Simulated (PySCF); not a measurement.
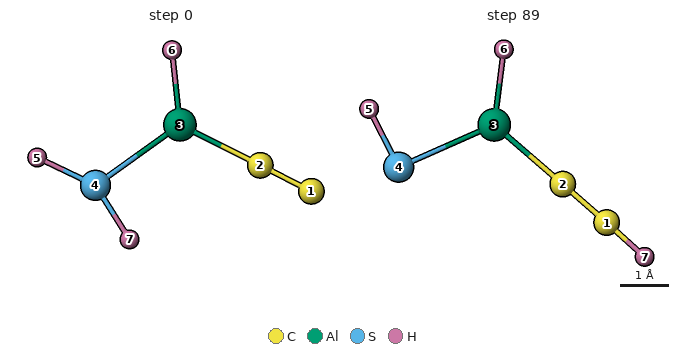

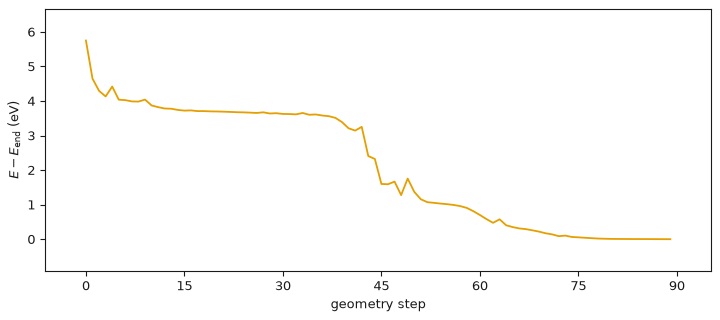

First and last geometry of a relaxation of C2H3AlS, with the history of the run. The picture is a ball-and-stick view, seen face on.



The calculation used RKS PBE-D4/def2-SVP, density fitting (PySCF 2.14.0). 

Question: What do the curves and the structures tell?

Answer: The relaxation stopped without meeting its thresholds, so the last structure isn't shown to be converged. H7 moves most after the best rigid fit: 3.67 Å. By element the largest moves are H 3.67 Å, C 1.18 Å, S 0.91 Å, Al 0.59 Å. Near-neighbour distances that change, for instance: S4–H7 1.345 → 5.539 Å, C1–H7 3.956 → 1.085 Å, C1–C2 1.210 → 1.233 Å, Al3–S4 2.176 → 2.196 Å. New bonds form, among them: C1–H7 (3.96 → 1.08 Å). Bonds break, among them: S4–H7 (1.34 → 5.54 Å). Among the angles between lasting bonds that change: Al3–S4–H5 119.2° → 93.5°, C2–Al3–S4 118.0° → 115.9°. Over 89 geometry steps the energy falls by 5.749 eV.

The PySCF run behind this (7 atoms in its input) lasted 7.2 min of wall time on 2 threads of Intel Xeon at 2.6 GHz. The host was shared with other jobs, which can slow a run.
